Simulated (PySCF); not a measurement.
NMR shielding calculation, with input and output: C3H4FN

The run: NMR shielding calculation of C3H4FN. Method and program: GIAO PBE0/pcSseg-1 NMR shielding, non-relativistic, IEF-PCM acetonitrile (PySCF 2.14.0).

The geometry comes from this level: PBE0-D3(BJ)/def2-SVP. It belongs to a series of runs on one base structure; here: solvent acetonitrile. Figures and captions count atoms from 1; the log counts them from 0 in places.

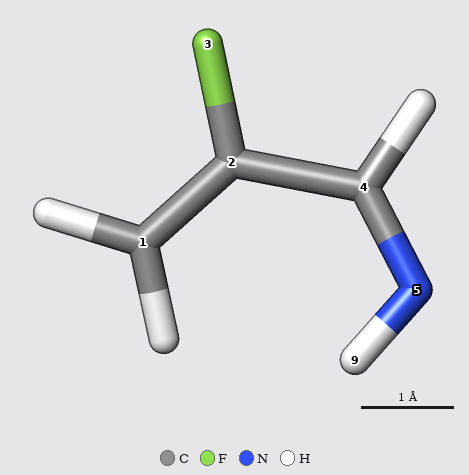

**Figure 1.** The input geometry (stick view, seen on its broad side; atoms are numbered from 1 in the order of the input). Bond lengths as drawn: C–C 1.33 to 1.48 Å, C–F 1.33 Å, C–H 1.09 to 1.10 Å, C–N 1.27 Å and H–N 1.03 Å.

Results in brief:

- outcome: converged
- total energy: −270.949749 hartree
- HOMO: −7.67 eV
- LUMO: −1.64 eV
- dipole moment: 2.60 D
- isotropic shielding, C: 13.3 to 82.8 ppm
- isotropic shielding, F: 291.4 ppm
- isotropic shielding, N: −72.6 ppm
- isotropic shielding, H: 20.5 to 25.7 ppm
- hardware: 1 CPU thread, shared host
- wall time: 18 s
- peak memory: 0.52 GiB

Input:
```
{"job": {"kind": "nmr", "xc": "PBE0", "basis": "pcSseg-1", "solvent": "acetonitrile", "pop": true}, "charge": 0, "multiplicity": 1}
C     -1.331424    -0.147260    -0.046630
C     -0.240556     0.618517    -0.031726
F     -0.345885     1.948595    -0.030595
C      1.169960     0.172442    -0.036065
N      1.623914    -0.999632     0.129706
H     -2.328186     0.295287    -0.046970
H     -1.239232    -1.233794    -0.063661
H      1.885322     0.994401    -0.206729
H      0.863294    -1.668308     0.299795
```

The first line tells a small driver script what to run in PySCF; the rest is the geometry in Å.

Run as:
```bash
OMP_NUM_THREADS=1 python <driver script> task.json out
```

Log:
```
coarse grid: 7888 points
cycle   1  E = -270.8631812428  dE =  6.133e-01  |g| = 5.238e-01  |ddm| = 2.670e+00
cycle   2  E = -270.7947834225  dE =  6.840e-02  |g| = 7.957e-01  |ddm| = 8.772e-01
cycle   3  E = -270.9142948922  dE = -1.195e-01  |g| = 9.002e-02  |ddm| = 5.496e-01
cycle   4  E = -270.9158986189  dE = -1.604e-03  |g| = 3.915e-02  |ddm| = 8.528e-02
cycle   5  E = -270.9161820895  dE = -2.835e-04  |g| = 1.025e-02  |ddm| = 3.100e-02
cycle   6  E = -270.9162043226  dE = -2.223e-05  |g| = 2.365e-03  |ddm| = 9.704e-03
cycle   7  E = -270.9162053839  dE = -1.061e-06  |g| = 8.669e-04  |ddm| = 2.149e-03
final grid: 77712 points
cycle   8  E = -270.9497413399  dE = -2.424e-05  |g| = 5.538e-03  |ddm| = 2.065e-02
cycle   9  E = -270.9497400587  dE =  1.281e-06  |g| = 6.382e-03  |ddm| = 9.683e-03
cycle  10  E = -270.9497483838  dE = -8.325e-06  |g| = 1.145e-03  |ddm| = 5.067e-03
cycle  11  E = -270.9497486400  dE = -2.562e-07  |g| = 2.348e-04  |ddm| = 8.777e-04
cycle  12  E = -270.9497486489  dE = -8.973e-09  |g| = 1.265e-04  |ddm| = 2.287e-04
cycle  13  E = -270.9497486517  dE = -2.762e-09  |g| = 1.392e-05  |ddm| = 8.068e-05
cycle  14  E = -270.9497486517  dE = -3.143e-11  |g| = 4.408e-06  |ddm| = 1.368e-05
```

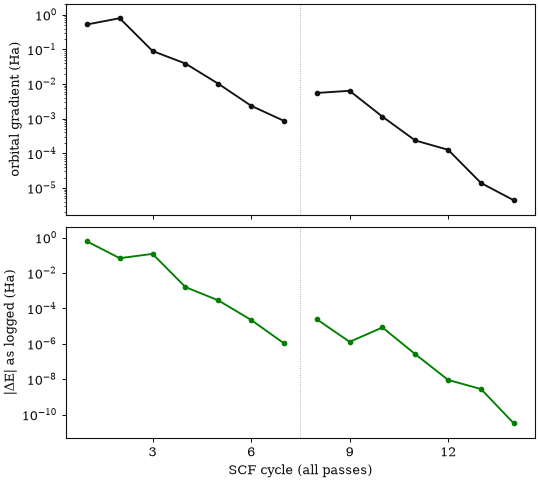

**Figure 2.** Convergence of the self-consistent field: orbital gradient and size of the energy change against the SCF cycle. The dotted line marks the change from a coarse to the final integration grid. The first 7 cycles use a coarse grid, the final grid takes over at cycle 8, and the field converges after 14 cycles in all.

```
converged SCF energy = -270.9497486517

GIAO shielding tensors (ppm)
atom      isotropic    diamagn.    paramagn.     s11        s22        s33       span
  0 C       82.809     258.207    -175.398    -18.738     90.776    176.391    195.129
  1 C       17.967     253.907    -235.940    -86.381     64.522     75.761    162.141
  2 F      291.446     475.773    -184.327    204.127    311.631    358.580    154.452
  3 C       13.317     251.200    -237.883    -94.341     21.123    113.170    207.511
  4 N      -72.601     328.091    -400.692   -377.205   -105.218    264.621    641.826
  5 H       25.734      28.824      -3.090     23.793     24.311     29.099      5.306
  6 H       25.559      31.500      -5.941     23.805     24.496     28.376      4.571
  7 H       23.459      28.000      -4.541     21.719     22.281     26.376      4.656
  8 H       20.525      34.831     -14.306     12.398     22.715     26.460     14.062
```

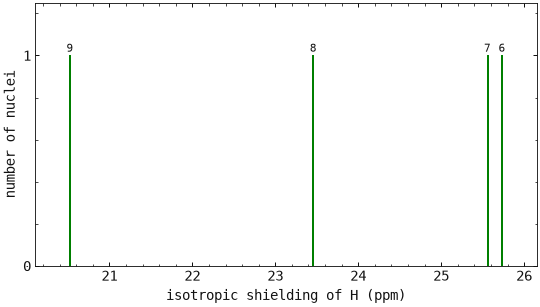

**Figure 3.** Isotropic shieldings of the hydrogen nuclei in this fixed geometry, labelled by atom number; shielding grows to the right, so chemical shift grows to the left. The least shielded is H9 (20.5 ppm), the most shielded H6 (25.7 ppm).

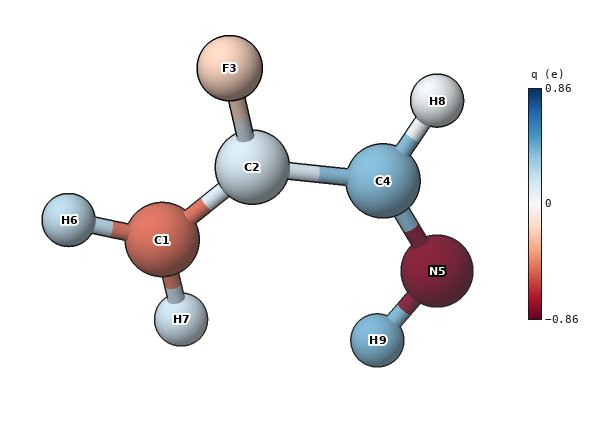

**Figure 4.** ESP-fitted charges, as the colour of each atom (ball-and-stick view, seen at a tilt; atoms are numbered from 1 in the order of the input). By element: C −0.50 to +0.40, F −0.19, N −0.82 and H +0.07 to +0.43 e.

Hardware used: one thread of Intel Xeon at 2.5 GHz. The machine was shared with other jobs.
